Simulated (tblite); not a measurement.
# Geometry relaxation, with input and output: C2H6BF2 (charge −1) (part 1 of 4)

The run: geometry relaxation of C2H6BF2, charge −1. Method and program: GFN2-xTB geometry optimisation, gas phase (tblite 0.8.0).

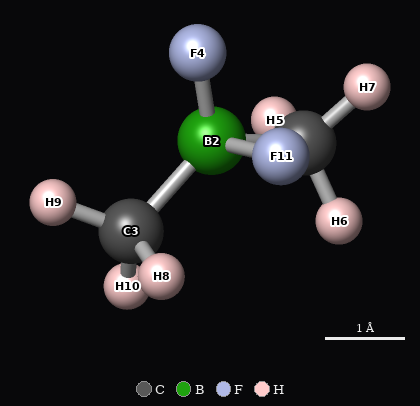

Figure 1. The starting structure (ball-and-stick view, seen at a tilt; atoms are numbered from 1 in the order of the input). Bond lengths as drawn: B–C 1.53 to 1.58 Å, B–F 1.34 to 1.49 Å and C–H 1.10 to 1.12 Å.

### Summary

- outcome: converged
- total energy: −499.2963 eV
- hardware: 1 CPU thread, shared host
- peak memory: 0.29 GiB

### The input
```
{"job": {"kind": "relax", "xc": "GFN2-xTB", "basis": "xTB"}, "charge": -1, "multiplicity": 1}
C     -1.349600     0.318900    -0.026100
B     -0.038200    -0.373100     0.354300
C      1.401400    -0.082700    -0.222600
F     -0.094300    -1.323000     1.299500
H     -1.768100    -0.201000    -0.899500
H     -1.231700     1.372000    -0.329500
H     -2.134800     0.269600     0.751600
H      1.891000     0.660100     0.450700
H      2.039300    -0.972100    -0.257900
H      1.334300     0.388000    -1.215700
F      0.087800     0.399400     1.619600
```

The first line tells a small driver script what to run in tblite; the rest is the geometry in Å.

Run as:
```bash
OMP_NUM_THREADS=1 python <driver script> task.json out
```

### What the program printed
```
step      E/eV     max force
  0    -496.41455    9.479
  1    -498.18712    3.965
  2    -498.76881    2.084
  3    -498.99156    0.699
  4    -499.03126    0.586
  5    -499.07491    0.450
  6    -499.10672    0.424
  7    -499.13571    0.450
  8    -499.16164    0.403
  9    -499.19027    0.384
 10    -499.21162    0.313
 11    -499.22274    0.265
 12    -499.23185    0.230
 13    -499.23999    0.216
 14    -499.24522    0.185
 15    -499.24852    0.155
 16    -499.25066    0.137
 17    -499.25237    0.122
 18    -499.25408    0.114
 19    -499.25557    0.100
 20    -499.25669    0.101
 21    -499.25747    0.077
 22    -499.25806    0.071
 23    -499.25869    0.067
 24    -499.25941    0.092
 25    -499.26016    0.093
 26    -499.26080    0.057
 27    -499.26122    0.052
 28    -499.26148    0.054
 29    -499.26173    0.063
 30    -499.26195    0.047
 31    -499.26211    0.035
 32    -499.26222    0.028
 33    -499.26232    0.032
 34    -499.26243    0.031
 35    -499.26251    0.022
 36    -499.26256    0.021
 37    -499.26258    0.018
 38    -499.26261    0.014
 39    -499.26264    0.016
 40    -499.26267    0.016
 41    -499.26269    0.013
 42    -499.26270    0.011
 43    -499.26272    0.011
 44    -499.26274    0.013
 45    -499.26276    0.016
 46    -499.26279    0.017
 47    -499.26284    0.027
 48    -499.26295    0.041
 49    -499.26315    0.060
 50    -499.26346    0.069
 51    -499.26388    0.072
 52    -499.26438    0.061
 53    -499.26481    0.053
 54    -499.26535    0.070
 55    -499.26370    0.194
 56    -499.26587    0.045
 57    -499.26613    0.036
 58    -499.26367    0.241
 59    -499.26663    0.040
 60    -499.26690    0.041
 61    -499.26581    0.200
 62    -499.26740    0.036
 63    -499.26762    0.032
 64    -499.26778    0.106
 65    -499.26809    0.045
 66    -499.26826    0.040
 67    -499.26911    0.089
 68    -499.26981    0.057
 69    -499.27089    0.074
 70    -499.27086    0.196
 71    -499.27238    0.080
 72    -499.27292    0.079
 73    -499.26912    0.343
 74    -499.27405    0.072
 75    -499.27476    0.072
 76    -499.25978    0.648
 77    -499.27680    0.068
 78    -499.27793    0.070
 79    -499.26961    0.582
 80    -499.27984    0.066
 81    -499.28095    0.064
 82    -499.27180    0.519
 83    -499.28239    0.057
 84    -499.28325    0.056
 85    -499.28150    0.354
 86    -499.28488    0.050
 87    -499.28553    0.056
 88    -499.28604    0.223
 89    -499.28720    0.071
 90    -499.28781    0.045
 91    -499.28973    0.074
 92    -499.29068    0.087
 93    -499.29160    0.098
 94    -499.29194    0.064
 95    -499.29184    0.143
 96    -499.29233    0.039
 97    -499.29240    0.023
 98    -499.29247    0.022
 99    -499.29252    0.025
100    -499.29259    0.023
101    -499.29270    0.033
102    -499.29284    0.048
103    -499.29299    0.062
104    -499.29316    0.069
105    -499.29339    0.068
106    -499.29378    0.059
107    -499.29448    0.050
108    -499.29492    0.108
109    -499.29549    0.049
110    -499.29538    0.105
111    -499.29604    0.038
112    -499.29611    0.016
113    -499.29616    0.015
114    -499.29622    0.015
115    -499.29623    0.013
116    -499.29626    0.009
```

### Trajectory as extended XYZ (Å, eV, eV/Å), 71 of the 117 frames kept, from step=0 to step=116
```
11
Properties=species:S:1:pos:R:3:forces:R:3 step=0 energy=-496.41455
C    -1.3496    0.3189   -0.0261   -2.9330   0.0140  -2.7780
B    -0.0382   -0.3731    0.3543    1.3360   2.3850   3.9940
C     1.4014   -0.0827   -0.2226    1.1400   0.3790  -1.3550
F    -0.0943   -1.3230    1.2995   -1.1200  -9.3370  -1.1900
H    -1.7681   -0.2010   -0.8995   -0.6030   0.2000  -0.3820
H    -1.2317    1.3720   -0.3295    0.0890  -0.3710   0.2520
H    -2.1348    0.2696    0.7516    0.6030   0.0320  -0.2360
H     1.8910    0.6601    0.4507   -0.2370  -0.6290  -0.5960
H     2.0393   -0.9721   -0.2579    0.0170   0.1930  -0.2240
H     1.3343    0.3880   -1.2157    0.4050  -0.2410  -0.0010
F     0.0878    0.3994    1.6196    1.3040   7.3750   2.5180
11
Properties=species:S:1:pos:R:3:forces:R:3 step=2 energy=-498.76881
C    -1.4051    0.3154   -0.0790    0.2670  -0.3730  -0.0390
B    -0.0126   -0.3073    0.4983    0.0690   0.8460   1.9030
C     1.4259   -0.0752   -0.2467   -0.3690  -0.0770   0.2270
F    -0.1204   -1.5246    1.2494   -0.1830  -0.7460  -1.0140
H    -1.7957   -0.2051   -0.9295   -0.4390  -0.1630  -0.5890
H    -1.2315    1.3633   -0.3251   -0.1090  -0.1080  -0.0770
H    -2.1204    0.2710    0.7419   -0.1140   0.0380  -0.2050
H     1.8889    0.6421    0.4297    0.4120  -0.0260  -0.3320
H     2.0418   -0.9680   -0.2672    0.0880  -0.0380  -0.2450
H     1.3468    0.3830   -1.2248    0.1270  -0.1150  -0.2650
F     0.1194    0.5614    1.6775    0.2520   0.7620   0.6360
11
Properties=species:S:1:pos:R:3:forces:R:3 step=3 energy=-498.99156
C    -1.4063    0.3045   -0.0880    0.3660  -0.2310   0.1960
B    -0.0069   -0.2719    0.5808   -0.0430   0.1360   0.2080
C     1.4203   -0.0761   -0.2441   -0.3740  -0.0480   0.2910
F    -0.1299   -1.5782    1.2108   -0.0560   0.2520  -0.5880
H    -1.8140   -0.2113   -0.9532   -0.0200  -0.0060  -0.0510
H    -1.2346    1.3589   -0.3266   -0.1310  -0.2080  -0.1240
H    -2.1207    0.2723    0.7343   -0.2550   0.0110  -0.2390
H     1.8997    0.6378    0.4163    0.5580   0.1340  -0.2390
H     2.0448   -0.9683   -0.2758   -0.0850   0.0150  -0.1700
H     1.3527    0.3792   -1.2346   -0.0500  -0.2260   0.0430
F     0.1319    0.6091    1.7045    0.0890   0.1730   0.6710
11
Properties=species:S:1:pos:R:3:forces:R:3 step=5 energy=-499.07491
C    -1.3932    0.2896   -0.0836   -0.0680   0.0520   0.0790
B    -0.0055   -0.2508    0.6243    0.0300  -0.0180  -0.2450
C     1.4041   -0.0763   -0.2288    0.1660   0.1480   0.1080
F    -0.1375   -1.5906    1.1632   -0.0120   0.4110  -0.1820
H    -1.8193   -0.2136   -0.9620    0.2980  -0.0190   0.2480
H    -1.2427    1.3445   -0.3341   -0.0490  -0.1320  -0.1060
H    -2.1348    0.2730    0.7168   -0.2080  -0.0350  -0.1750
H     1.9350    0.6420    0.3956    0.3720   0.0480  -0.2170
H     2.0385   -0.9667   -0.2880   -0.2570   0.0170  -0.0070
H     1.3505    0.3637   -1.2336   -0.2320  -0.2020   0.1920
F     0.1421    0.6412    1.7547   -0.0410  -0.2700   0.3040
11
Properties=species:S:1:pos:R:3:forces:R:3 step=7 energy=-499.13571
C    -1.3859    0.2830   -0.0729   -0.2410   0.2420  -0.0310
B    -0.0026   -0.2360    0.6348    0.1000   0.2490   0.0270
C     1.4021   -0.0663   -0.2093    0.3310   0.1730  -0.0820
F    -0.1433   -1.5664    1.1173   -0.0070  -0.0650   0.1330
H    -1.8005   -0.2182   -0.9511    0.3200  -0.2320   0.0760
H    -1.2523    1.3265   -0.3478    0.0100   0.1780  -0.0810
H    -2.1614    0.2709    0.6924   -0.1200  -0.0410   0.0090
H     1.9891    0.6501    0.3660    0.1840   0.0280  -0.0970
H     2.0155   -0.9658   -0.2965   -0.2060  -0.1240   0.1470
H     1.3310    0.3388   -1.2202   -0.2830   0.0240  -0.0140
F     0.1455    0.6395    1.8117   -0.0880  -0.4330  -0.0860
11
Properties=species:S:1:pos:R:3:forces:R:3 step=8 energy=-499.16164
C    -1.3879    0.2866   -0.0678   -0.1340   0.2290  -0.0460
B     0.0007   -0.2250    0.6349    0.0720   0.2950   0.2120
C     1.4092   -0.0575   -0.2022    0.1710   0.1020  -0.1130
F    -0.1455   -1.5528    1.1020    0.0010  -0.2770   0.1760
H    -1.7826   -0.2260   -0.9428    0.2610  -0.3020  -0.0590
H    -1.2563    1.3231   -0.3562   -0.0170   0.3080  -0.0750
H    -2.1769    0.2688    0.6819   -0.0740  -0.0130   0.0710
H     2.0184    0.6551    0.3509    0.1440   0.0490  -0.0480
H     1.9996   -0.9687   -0.2963   -0.1290  -0.1660   0.1770
H     1.3144    0.3283   -1.2140   -0.2280   0.1330  -0.1420
F     0.1440    0.6241    1.8340   -0.0670  -0.3580  -0.1530
11
Properties=species:S:1:pos:R:3:forces:R:3 step=10 energy=-499.21162
C    -1.3959    0.3055   -0.0602    0.1510   0.0610  -0.0640
B     0.0103   -0.1880    0.6507   -0.0730  -0.0610   0.2710
C     1.4286   -0.0347   -0.1935   -0.2270  -0.0490  -0.0830
F    -0.1496   -1.5414    1.0771    0.0460  -0.2540   0.0710
H    -1.7294   -0.2595   -0.9290    0.2020  -0.1730  -0.0660
H    -1.2682    1.3343   -0.3785   -0.1510   0.2700  -0.0450
H    -2.2128    0.2650    0.6628    0.0990   0.0840   0.0130
H     2.0892    0.6685    0.3146   -0.0120  -0.0180  -0.0940
H     1.9589   -0.9833   -0.2854   -0.0400  -0.0280   0.1540
H     1.2680    0.3144   -1.2097   -0.0120   0.1980  -0.1430
F     0.1382    0.5753    1.8755    0.0170  -0.0300  -0.0140
11
Properties=species:S:1:pos:R:3:forces:R:3 step=12 energy=-499.23185
C    -1.3930    0.3174   -0.0626    0.1460  -0.0070  -0.0010
B     0.0102   -0.1790    0.6709   -0.0580  -0.2050  -0.0860
C     1.4253   -0.0282   -0.1964   -0.2010  -0.0320   0.0110
F    -0.1485   -1.5544    1.0742    0.0330  -0.0060   0.0050
H    -1.6970   -0.2810   -0.9267    0.1940   0.0360   0.0650
H    -1.2811    1.3533   -0.3886   -0.1400  -0.0240  -0.0140
H    -2.2179    0.2688    0.6565    0.1490   0.0900  -0.0970
H     2.1104    0.6704    0.2956   -0.1420  -0.0790  -0.1260
H     1.9411   -0.9894   -0.2718   -0.0690   0.0850   0.0400
H     1.2505    0.3213   -1.2156    0.0450   0.0620   0.0230
F     0.1371    0.5568    1.8889    0.0430   0.0810   0.1810
11
Properties=species:S:1:pos:R:3:forces:R:3 step=13 energy=-499.23999
C    -1.3870    0.3216   -0.0642    0.0740  -0.0130   0.0240
B     0.0079   -0.1824    0.6776   -0.0010  -0.1100  -0.1420
C     1.4169   -0.0278   -0.1982   -0.0850  -0.0020   0.0200
F    -0.1468   -1.5619    1.0751    0.0080   0.0790  -0.0100
H    -1.6805   -0.2883   -0.9254    0.1720   0.0970   0.0870
H    -1.2901    1.3615   -0.3921   -0.0720  -0.1390  -0.0090
H    -2.2137    0.2732    0.6526    0.1150   0.0570  -0.1010
H     2.1115    0.6684    0.2861   -0.1810  -0.0670  -0.0850
H     1.9340   -0.9893   -0.2650   -0.0870   0.0840  -0.0290
H     1.2468    0.3276   -1.2186    0.0210  -0.0240   0.0840
F     0.1381    0.5533    1.8966    0.0360   0.0380   0.1620
11
Properties=species:S:1:pos:R:3:forces:R:3 step=15 energy=-499.24852
C    -1.3764    0.3259   -0.0632    0.0020  -0.0090   0.0280
B     0.0066   -0.1858    0.6820    0.0520   0.0920   0.0190
C     1.4047   -0.0260   -0.1980    0.0290   0.0040  -0.0120
F    -0.1453   -1.5638    1.0715   -0.0240   0.0640  -0.0080
H    -1.6509   -0.2939   -0.9198    0.1020   0.0540   0.0110
H    -1.3033    1.3636   -0.3987    0.0540  -0.0970  -0.0280
H    -2.2082    0.2799    0.6421    0.0100  -0.0120  -0.0100
H     2.1107    0.6653    0.2696   -0.1500   0.0150   0.0350
H     1.9189   -0.9868   -0.2597   -0.0550   0.0030  -0.0770
H     1.2396    0.3308   -1.2175   -0.0420  -0.0610   0.0370
F     0.1406    0.5468    1.9160    0.0220  -0.0540   0.0040
11
Properties=species:S:1:pos:R:3:forces:R:3 step=17 energy=-499.25237
C    -1.3708    0.3280   -0.0597    0.0170   0.0000   0.0130
B     0.0096   -0.1791    0.6863    0.0050   0.0600   0.0950
C     1.4010   -0.0234   -0.1968   -0.0250  -0.0200  -0.0150
F    -0.1467   -1.5581    1.0656   -0.0230  -0.0040   0.0080
H    -1.6267   -0.2958   -0.9153    0.0460  -0.0290  -0.0500
H    -1.3067    1.3589   -0.4059    0.0900   0.0380  -0.0340
H    -2.2092    0.2816    0.6345   -0.0300  -0.0370   0.0380
H     2.1087    0.6668    0.2611   -0.0610   0.0650   0.0840
H     1.9053   -0.9867   -0.2619    0.0080  -0.0450  -0.0510
H     1.2294    0.3265   -1.2143   -0.0620  -0.0070  -0.0570
F     0.1431    0.5373    1.9308    0.0350  -0.0210  -0.0320
11
Properties=species:S:1:pos:R:3:forces:R:3 step=18 energy=-499.25408
C    -1.3681    0.3290   -0.0580    0.0190   0.0100  -0.0020
B     0.0112   -0.1749    0.6900   -0.0270  -0.0080   0.0630
C     1.3989   -0.0229   -0.1972   -0.0500  -0.0200  -0.0090
F    -0.1480   -1.5557    1.0643   -0.0210  -0.0240   0.0170
H    -1.6143   -0.2967   -0.9145    0.0230  -0.0490  -0.0460
H    -1.3053    1.3575   -0.4097    0.0870   0.0700  -0.0210
H    -2.2095    0.2814    0.6325   -0.0300  -0.0370   0.0260
H     2.1037    0.6690    0.2604   -0.0170   0.0620   0.0750
H     1.8996   -0.9877   -0.2646    0.0310  -0.0370  -0.0320
H     1.2235    0.3245   -1.2143   -0.0610   0.0130  -0.0690
F     0.1453    0.5326    1.9355    0.0460   0.0200  -0.0020
11
Properties=species:S:1:pos:R:3:forces:R:3 step=20 energy=-499.25669
C    -1.3635    0.3304   -0.0569   -0.0040   0.0150  -0.0210
B     0.0115   -0.1733    0.6958   -0.0390  -0.0860  -0.0360
C     1.3926   -0.0249   -0.2001   -0.0220   0.0090   0.0030
F    -0.1507   -1.5555    1.0680   -0.0250  -0.0270   0.0290
H    -1.5984   -0.2975   -0.9165   -0.0020  -0.0320   0.0040
H    -1.2969    1.3582   -0.4140    0.0590   0.0360   0.0240
H    -2.2071    0.2797    0.6327   -0.0170  -0.0130  -0.0400
H     2.0862    0.6736    0.2671    0.0190   0.0100   0.0030
H     1.8963   -0.9893   -0.2709    0.0310   0.0240  -0.0080
H     1.2153    0.3242   -1.2180   -0.0490   0.0090  -0.0080
F     0.1518    0.5304    1.9373    0.0490   0.0540   0.0490
11
Properties=species:S:1:pos:R:3:forces:R:3 step=22 energy=-499.25806
C    -1.3617    0.3310   -0.0580   -0.0080  -0.0070  -0.0090
B     0.0092   -0.1784    0.6967    0.0070  -0.0230  -0.0180
C     1.3882   -0.0265   -0.2020    0.0160   0.0140   0.0060
F    -0.1535   -1.5580    1.0733   -0.0270  -0.0080   0.0310
H    -1.5945   -0.2984   -0.9185   -0.0020   0.0080   0.0240
H    -1.2878    1.3606   -0.4131    0.0310  -0.0230   0.0390
H    -2.2057    0.2780    0.6315   -0.0180   0.0140  -0.0670
H     2.0753    0.6758    0.2727    0.0060  -0.0230  -0.0460
H     1.8993   -0.9879   -0.2750    0.0140   0.0530  -0.0030
H     1.2104    0.3254   -1.2206   -0.0380  -0.0040   0.0480
F     0.1580    0.5344    1.9374    0.0190  -0.0010  -0.0050
11
Properties=species:S:1:pos:R:3:forces:R:3 step=23 energy=-499.25869
C    -1.3609    0.3314   -0.0586    0.0040  -0.0200   0.0040
B     0.0083   -0.1808    0.6974    0.0260   0.0180   0.0170
C     1.3866   -0.0262   -0.2021    0.0140   0.0040   0.0060
F    -0.1558   -1.5590    1.0754   -0.0220  -0.0010   0.0300
H    -1.5917   -0.2996   -0.9185   -0.0010   0.0230   0.0130
H    -1.2832    1.3613   -0.4122    0.0190  -0.0370   0.0350
H    -2.2067    0.2776    0.6283   -0.0230   0.0250  -0.0580
H     2.0731    0.6766    0.2727    0.0000  -0.0200  -0.0520
H     1.9001   -0.9861   -0.2768    0.0150   0.0420  -0.0030
H     1.2059    0.3253   -1.2204   -0.0310   0.0010   0.0510
F     0.1614    0.5355    1.9392    0.0000  -0.0330  -0.0440
11
Properties=species:S:1:pos:R:3:forces:R:3 step=25 energy=-499.26016
C    -1.3578    0.3315   -0.0586    0.0290  -0.0320   0.0290
B     0.0081   -0.1834    0.7017    0.0240   0.0440   0.0680
C     1.3829   -0.0246   -0.2012   -0.0140  -0.0240   0.0060
F    -0.1631   -1.5603    1.0801    0.0040   0.0040   0.0260
H    -1.5801   -0.3027   -0.9171    0.0020   0.0340  -0.0330
H    -1.2714    1.3608   -0.4097   -0.0010  -0.0300   0.0090
H    -2.2128    0.2781    0.6153   -0.0260   0.0350  -0.0110
H     2.0713    0.6788    0.2673    0.0010   0.0150  -0.0360
H     1.9004   -0.9801   -0.2814    0.0290  -0.0150  -0.0020
H     1.1897    0.3244   -1.2167   -0.0160   0.0240   0.0140
F     0.1699    0.5336    1.9447   -0.0320  -0.0530  -0.0700
```

The GFN2-xTB geometry optimisation behind this (11 atoms in its input) took 0.5 s of wall time on one thread of Arm Neoverse V2. The machine was shared with other jobs.
